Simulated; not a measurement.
# Run report: ZrNH4O2F, molecular dynamics (part 1 of 3)

- system: ZrNH4O2F
- method: RKS LDA/def2-SVP

One setting was made poor on purpose. It belongs to a series of runs on one base structure; here: dynamics from the start. Figures and captions count atoms from 1; the log counts them from 0 in places.

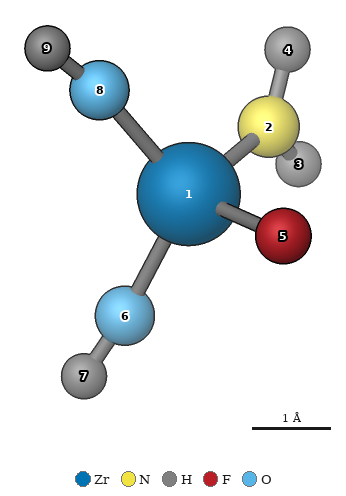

**Figure 1.** The structure as given in the input (ball-and-stick view, seen at a tilt; atoms are numbered from 1 in the order of the input). Sticks mark near contacts.

Input file:
```yaml
crystal:
  periodic: [false, false, false]
  atoms:
    - { symbol: Zr, position_ang: [-0.158526, -0.070339, 0.122896] }
    - { symbol: "N", position_ang: [-0.00201, 0.127361, 2.1333] }
    - { symbol: H, position_ang: [-0.110033, 1.002091, 2.662501] }
    - { symbol: H, position_ang: [0.21771, -0.629183, 2.793839] }
    - { symbol: F, position_ang: [1.569012, 0.173188, -0.671809] }
    - { symbol: O, position_ang: [-1.300947, 1.34034, -0.488951] }
    - { symbol: H, position_ang: [-1.898026, 1.94657, -0.949799] }
    - { symbol: O, position_ang: [-0.716103, -1.87016, -0.222383] }
    - { symbol: H, position_ang: [-1.046377, -2.716267, -0.556094] }
basis:
  gaussian: { orbitals: def2-SVP }
hamiltonian:
  xc: lda
md:
  timestep: 3.0
  n_steps: 40
  ensemble: nvt_langevin
  temperature: 200.0
  initial_velocities: maxwell_boltzmann
  seed: 659915
  friction: 0.02
```

Hardware: 2 threads of Arm Neoverse V2, 24 GiB of memory available, shared host.

Launch command:
```bash
dft run input.yaml --threads 2 --pin off --max-ram 3072MiB --backend cpu --events-out ev --progress --plain --runs-dir out
```

Log:
```
Engine: dft, aarch64-unknown-linux-gnu
Functional definition: SPW92
  exchange = slater_x
  correlation = pw_c
1116 factors; their error is unknown
mean field evaluation 1: about -9563.8496 eV, gradient 1.1e2 eV
mean field evaluation 2: about -9398.5869 eV, gradient 2.8e2 eV
mean field evaluation 4: about -9583.8637 eV, gradient 2.7e1 eV
mean field evaluation 8: about -9585.1319 eV, gradient 4.0e-1 eV
mean field evaluation 16: about -9585.0987 eV, gradient 1.5e-4 eV
mean field -9585.09868882 eV, -352.2458798009 hartree, gradient 4.4e-5 eV, S^2 0.000000; 0 other end points of the search recorded, 0 dependent functions left out
the calculation of the forces begins
reference -9585.09876876 eV, -352.2458827387 hartree; 24, 24 occupied and 83, 83 virtual orbitals, 1116 factors
md step     0: t =     0.00 fs  T =   177.8 K  F+E_penalty+E_count = -9585.09868882 eV  E_kin = 0.206816 eV  (28 SCF iters)
these checks for a lower state are left out or cut short: starts, cluster_reference, orbital_swaps, neighbouring_geometries, increment
1116 factors; their error is unknown
mean field -9584.97793104 eV, -352.2414420344 hartree, gradient 2.4e-5 eV, S^2 0.000000; 0 other end points of the search recorded, 0 dependent functions left out
[... from here on the field's lines of each further geometry are left out, up to the last ...]
md step     1: t =     3.00 fs  T =   153.9 K  F+E_penalty+E_count = -9584.97793104 eV  E_kin = 0.179005 eV  (29 SCF iters)
md step     2: t =     6.00 fs  T =   333.9 K  F+E_penalty+E_count = -9584.46203384 eV  E_kin = 0.388407 eV  (37 SCF iters)
md step     3: t =     9.00 fs  T =   469.1 K  F+E_penalty+E_count = -9582.83470023 eV  E_kin = 0.545714 eV  (36 SCF iters)
md step     4: t =    12.00 fs  T =   680.1 K  F+E_penalty+E_count = -9582.98611595 eV  E_kin = 0.791219 eV  (30 SCF iters)
md step     5: t =    15.00 fs  T =   537.1 K  F+E_penalty+E_count = -9583.24466805 eV  E_kin = 0.624797 eV  (34 SCF iters)
md step     6: t =    18.00 fs  T =  4281.1 K  F+E_penalty+E_count = -9580.24213085 eV  E_kin = 4.980322 eV  (50 SCF iters)
the calculation of the forces begins
reference -9578.56143624 eV, -352.0056401998 hartree; 24, 24 occupied and 83, 83 virtual orbitals, 1116 factors
md step     7: t =    21.00 fs  T =  2400.6 K  F+E_penalty+E_count = -9578.56135724 eV  E_kin = 2.792657 eV  (51 SCF iters)
these checks for a lower state are left out or cut short: starts, cluster_reference, orbital_swaps, neighbouring_geometries, increment
[...]
md step     8: t =    24.00 fs  T =  1750.5 K  F+E_penalty+E_count = -9577.56918763 eV  E_kin = 2.036394 eV  (50 SCF iters)
md step     9: t =    27.00 fs  T =  1712.5 K  F+E_penalty+E_count = -9577.74647944 eV  E_kin = 1.992245 eV  (52 SCF iters)
md step    10: t =    30.00 fs  T =  1819.7 K  F+E_penalty+E_count = -9575.76939431 eV  E_kin = 2.116949 eV  (56 SCF iters)
md step    11: t =    33.00 fs  T =  2433.5 K  F+E_penalty+E_count = -9574.71469934 eV  E_kin = 2.830969 eV  (60 SCF iters)
md step    12: t =    36.00 fs  T = 69219.1 K  F+E_penalty+E_count = -9563.71972016 eV  E_kin = 80.525292 eV  (581 SCF iters)
the trajectory goes on in another electronic state from step 13 on, where its energy jumps by +13.587 meV, which the conserved energy leaves out
md step    13: t =    39.00 fs  T = 282022.8 K  F+E_penalty+E_count = -9566.58768707 eV  E_kin = 328.088409 eV  (794 SCF iters)
md step    14: t =    42.00 fs  T = 294890.0 K  F+E_penalty+E_count = -9541.17547133 eV  E_kin = 343.057276 eV  (133 SCF iters)
md step    15: t =    45.00 fs  T = 459060.7 K  F+E_penalty+E_count = -9561.33816975 eV  E_kin = 534.043700 eV  (1987 SCF iters)
md step    16: t =    48.00 fs  T = 409716.1 K  F+E_penalty+E_count = -9563.11024713 eV  E_kin = 476.639147 eV  (1173 SCF iters)
md step    17: t =    51.00 fs  T = 363690.9 K  F+E_penalty+E_count = -9562.40165462 eV  E_kin = 423.096142 eV  (1289 SCF iters)
md step    18: t =    54.00 fs  T = 324015.1 K  F+E_penalty+E_count = -9561.28753042 eV  E_kin = 376.939766 eV  (572 SCF iters)
md step    19: t =    57.00 fs  T = 286392.1 K  F+E_penalty+E_count = -9560.08460770 eV  E_kin = 333.171357 eV  (466 SCF iters)
md step    20: t =    60.00 fs  T = 254340.1 K  F+E_penalty+E_count = -9559.22873724 eV  E_kin = 295.884047 eV  (500 SCF iters)
md step    21: t =    63.00 fs  T = 225386.3 K  F+E_penalty+E_count = -9558.82890673 eV  E_kin = 262.200918 eV  (997 SCF iters)
md step    22: t =    66.00 fs  T = 200086.2 K  F+E_penalty+E_count = -9558.74897216 eV  E_kin = 232.768320 eV  (209 SCF iters)
md step    23: t =    69.00 fs  T = 177821.7 K  F+E_penalty+E_count = -9558.89348889 eV  E_kin = 206.867142 eV  (316 SCF iters)
md step    24: t =    72.00 fs  T = 157980.8 K  F+E_penalty+E_count = -9559.05174325 eV  E_kin = 183.785344 eV  (486 SCF iters)
md step    25: t =    75.00 fs  T = 139687.1 K  F+E_penalty+E_count = -9559.21052573 eV  E_kin = 162.503633 eV  (364 SCF iters)
md step    26: t =    78.00 fs  T = 123931.4 K  F+E_penalty+E_count = -9559.99177058 eV  E_kin = 144.174319 eV  (540 SCF iters)
md step    27: t =    81.00 fs  T = 112990.9 K  F+E_penalty+E_count = -9561.73553489 eV  E_kin = 131.446777 eV  (251 SCF iters)
md step    28: t =    84.00 fs  T = 102456.7 K  F+E_penalty+E_count = -9563.97234906 eV  E_kin = 119.191949 eV  (162 SCF iters)
md step    29: t =    87.00 fs  T = 90691.1 K  F+E_penalty+E_count = -9563.56586922 eV  E_kin = 105.504532 eV  (221 SCF iters)
md step    30: t =    90.00 fs  T = 80073.7 K  F+E_penalty+E_count = -9562.33897935 eV  E_kin = 93.152975 eV  (175 SCF iters)
md step    31: t =    93.00 fs  T = 72488.4 K  F+E_penalty+E_count = -9563.65947813 eV  E_kin = 84.328622 eV  (189 SCF iters)
md step    32: t =    96.00 fs  T = 62417.5 K  F+E_penalty+E_count = -9561.64193995 eV  E_kin = 72.612753 eV  (222 SCF iters)
md step    33: t =    99.00 fs  T = 54181.6 K  F+E_penalty+E_count = -9560.43030199 eV  E_kin = 63.031648 eV  (209 SCF iters)
md step    34: t =   102.00 fs  T = 47697.9 K  F+E_penalty+E_count = -9560.14165232 eV  E_kin = 55.488897 eV  (135 SCF iters)
md step    35: t =   105.00 fs  T = 42405.9 K  F+E_penalty+E_count = -9559.66547512 eV  E_kin = 49.332523 eV  (165 SCF iters)
md step    36: t =   108.00 fs  T = 39435.1 K  F+E_penalty+E_count = -9558.57351386 eV  E_kin = 45.876446 eV  (223 SCF iters)
md step    37: t =   111.00 fs  T = 34508.6 K  F+E_penalty+E_count = -9558.33598802 eV  E_kin = 40.145252 eV  (8620 SCF iters)
md step    38: t =   114.00 fs  T = 32450.8 K  F+E_penalty+E_count = -9560.49290375 eV  E_kin = 37.751362 eV  (306 SCF iters)
md step    39: t =   117.00 fs  T = 28099.3 K  F+E_penalty+E_count = -9561.10187212 eV  E_kin = 32.689054 eV  (253 SCF iters)
[...]
mean field evaluation 3008: about -9483.5554 eV, gradient 8.4e1 eV
mean field evaluation 3040: about -9558.3239 eV, gradient 2.2e-1 eV
mean field evaluation 3072: about -9558.3245 eV, gradient 1.8e-1 eV
mean field evaluation 3104: about -9558.3249 eV, gradient 2.6e-2 eV
mean field evaluation 3136: about -9558.3242 eV, gradient 1.9e-1 eV
mean field evaluation 3168: about -9558.3249 eV, gradient 4.2e-2 eV
mean field evaluation 3200: about -9558.3247 eV, gradient 1.4e-1 eV
mean field evaluation 3232: about -9558.3249 eV, gradient 1.6e-2 eV
mean field evaluation 3264: about -9558.3248 eV, gradient 8.0e-2 eV
mean field evaluation 3296: about -9558.3243 eV, gradient 2.4e-1 eV
mean field evaluation 3328: about -9558.3249 eV, gradient 5.7e-2 eV
mean field evaluation 3360: about -9540.6815 eV, gradient 3.3e1 eV
mean field evaluation 3392: about -9558.3249 eV, gradient 1.2e-2 eV
mean field evaluation 3424: about -9558.3249 eV, gradient 7.8e-5 eV
mean field evaluation 3456: about -9558.3238 eV, gradient 2.1e-1 eV
mean field evaluation 3488: about -9558.3249 eV, gradient 7.6e-2 eV
mean field evaluation 3520: about -9558.3239 eV, gradient 2.5e-1 eV
mean field evaluation 3552: about -9558.3228 eV, gradient 3.7e-2 eV
mean field evaluation 3584: about -9557.6317 eV, gradient 9.4e0 eV
mean field evaluation 3616: about -9558.3249 eV, gradient 2.6e-4 eV
mean field evaluation 3648: about -9558.3213 eV, gradient 4.6e-1 eV
mean field evaluation 3680: about -9558.3249 eV, gradient 2.1e-4 eV
mean field evaluation 3712: about -9558.3238 eV, gradient 2.2e-1 eV
mean field evaluation 3744: about -9558.3246 eV, gradient 1.0e-1 eV
mean field evaluation 3776: about -9558.3249 eV, gradient 7.3e-5 eV
mean field evaluation 3808: about -9558.3249 eV, gradient 1.2e-3 eV
mean field evaluation 3840: about -9558.3249 eV, gradient 5.1e-4 eV
mean field evaluation 3872: about -9558.3249 eV, gradient 8.5e-5 eV
mean field evaluation 3904: about -9558.3249 eV, gradient 7.3e-5 eV
mean field evaluation 3936: about -9558.3187 eV, gradient 5.9e-1 eV
mean field evaluation 3968: about -9558.3249 eV, gradient 3.8e-4 eV
mean field evaluation 4000: about -9558.3220 eV, gradient 4.0e-1 eV
mean field evaluation 4032: about -9558.3249 eV, gradient 6.3e-5 eV
mean field evaluation 4064: about -9558.3249 eV, gradient 2.7e-5 eV
mean field evaluation 4096: about -9558.3249 eV, gradient 2.8e-10 eV
mean field evaluation 4128: about -9558.3248 eV, gradient 3.9e-2 eV
mean field evaluation 4160: about -9558.3248 eV, gradient 1.0e-1 eV
mean field evaluation 4192: about -9558.3249 eV, gradient 3.0e-2 eV
mean field evaluation 4224: about -9558.3249 eV, gradient 6.2e-2 eV
mean field evaluation 4256: about -9558.3249 eV, gradient 5.2e-2 eV
mean field evaluation 4288: about -9558.3249 eV, gradient 1.5e-2 eV
mean field evaluation 4320: about -9558.3249 eV, gradient 1.7e-2 eV
mean field evaluation 4352: about -9558.3249 eV, gradient 3.9e-2 eV
mean field evaluation 4384: about -9558.3243 eV, gradient 1.9e-1 eV
mean field -9558.32494908 eV, -351.2619630134 hartree, gradient 2.8e-10 eV, S^2 0.000000; 9 other end points of the search recorded, 0 dependent functions left out
the calculation of the forces begins
reference -9558.32506602 eV, -351.2619673109 hartree; 24, 24 occupied and 83, 83 virtual orbitals, 1116 factors
md step    40: t =   120.00 fs  T = 25562.4 K  F+E_penalty+E_count = -9558.32494908 eV  E_kin = 29.737734 eV  (7777 SCF iters)
```

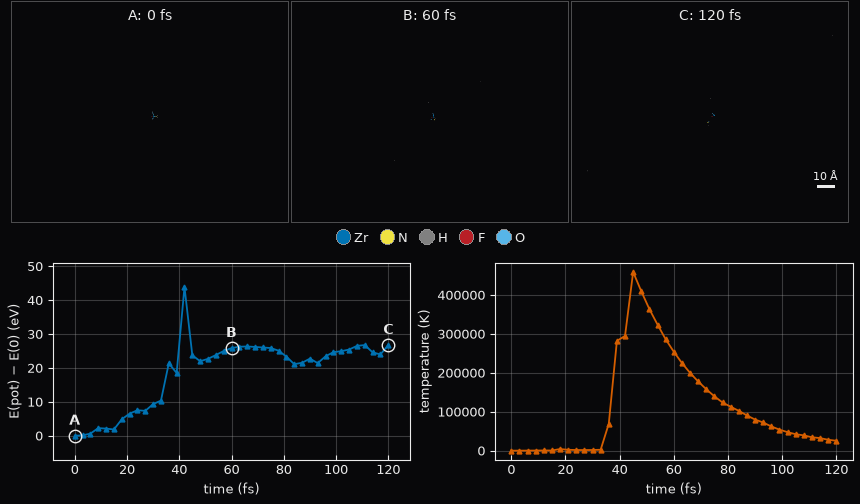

**Figure 2.** Frames of the molecular dynamics (ball-and-stick, seen at a tilt) above the curves, on which the letters mark them. The trajectory kept here has 41 frames over 120 fs. The temperature starts at 178 K, ranges from 154 to 459061 K and averages 100224 K over the second half. The potential energy ends 26.774 eV above its first value. After an unweighted best fit of the last frame on the first, the root-mean-square displacement is 45.83 Å, and H7 has moved furthest (98.91 Å).

```
Total energy: -9558.32506602 eV, -351.2619673109 hartree
Atom 0 at     0.875608    -1.221023     0.539749 Å, force     2.175318     0.982088     0.281833 eV/Å
Atom 1 at    -0.416170     4.436776    -1.755635 Å, force    14.807092    22.458562   -42.607493 eV/Å
Atom 2 at    -0.329656     6.570804    -0.856445 Å, force     0.144205    -0.607326    -0.870717 eV/Å
Atom 3 at   -20.047638   -58.426579    72.902562 Å, force     0.000004     0.000012    -0.000013 eV/Å
Atom 4 at     1.452591    -0.363116    -1.039371 Å, force     0.314910     0.107829     0.305965 eV/Å
Atom 5 at    -0.688456     4.062683    -0.950570 Å, force   -14.949194   -21.876353    43.465223 eV/Å
Atom 6 at   -73.762913    71.824540   -35.214261 Å, force     0.000012    -0.000006     0.000003 eV/Å
Atom 7 at    -0.582010    -1.772084    -0.072977 Å, force    -2.493646    -1.066137    -0.575862 eV/Å
Atom 8 at    -4.711810    -9.997484    -2.363208 Å, force     0.001300     0.001332     0.001061 eV/Å
Dipole moment:     8.489816    -0.473640    -2.174540 e Å
```

Trajectory as extended XYZ (Å, eV, eV/Å), 41 frames, from step=0 to step=40:
```
9
Properties=species:S:1:pos:R:3:forces:R:3 step=0 time_fs=0.0 energy=-9585.09869 temperature=177.8
Zr   -0.1585   -0.0703    0.1229    0.0040   0.0038   0.0000
N    -0.0020    0.1274    2.1333    0.0025   0.0002   0.0052
H    -0.1100    1.0021    2.6625    0.0013  -0.0075  -0.0039
H     0.2177   -0.6292    2.7938   -0.0033   0.0062  -0.0014
F     1.5690    0.1732   -0.6718   -0.0018   0.0000   0.0012
O    -1.3009    1.3403   -0.4890   -0.0017  -0.0009  -0.0004
H    -1.8980    1.9466   -0.9498    0.0003   0.0001   0.0003
O    -0.7161   -1.8702   -0.2224   -0.0020  -0.0033  -0.0027
H    -1.0464   -2.7163   -0.5561    0.0006   0.0015   0.0017
9
Properties=species:S:1:pos:R:3:forces:R:3 step=1 time_fs=3.0 energy=-9584.97793 temperature=153.9
Zr   -0.1527   -0.0661    0.1250   -0.3641   0.0201  -0.4424
N    -0.0081    0.1140    2.1222   -0.3791   1.5793  -1.4566
H    -0.1417    0.9905    2.6248   -0.0359   0.3422   0.1824
H     0.1635   -0.5990    2.7681    0.4543  -1.8508   1.6473
F     1.5666    0.1670   -0.6788    0.1468   0.0359  -0.0392
O    -1.3199    1.3336   -0.4959    0.1895  -0.1721   0.1319
H    -1.9295    1.9311   -0.9489   -0.0340   0.0330  -0.0327
O    -0.7164   -1.8638   -0.2112   -0.7208  -1.8353  -0.6957
H    -1.0735   -2.7495   -0.5547    0.7433   1.8477   0.7050
9
Properties=species:S:1:pos:R:3:forces:R:3 step=2 time_fs=6.0 energy=-9584.46203 temperature=333.9
Zr   -0.1467   -0.0628    0.1251   -0.6826  -0.1513  -0.8541
N    -0.0143    0.1098    2.1040    0.3544  -1.9095   3.1403
H    -0.1824    1.0103    2.6018    0.1371  -0.5425  -0.0601
H     0.1289   -0.7243    2.8798   -0.4263   2.6522  -2.3531
F     1.5646    0.1637   -0.6892    0.2502   0.0584  -0.0625
O    -1.3338    1.3275   -0.5029    0.0936  -0.0686   0.0573
H    -1.9587    1.9283   -0.9452    0.2037  -0.1948   0.1273
O    -0.7239   -1.8674   -0.2047    3.0067   6.9682   2.5923
H    -1.0485   -2.6155   -0.4900   -2.9368  -6.8122  -2.5874
```

The LDA/def2-SVP dynamics run behind this (9 atoms in its input) took 13 min (wall time) on 2 threads of Arm Neoverse V2. The machine was shared, and the program was a development build.
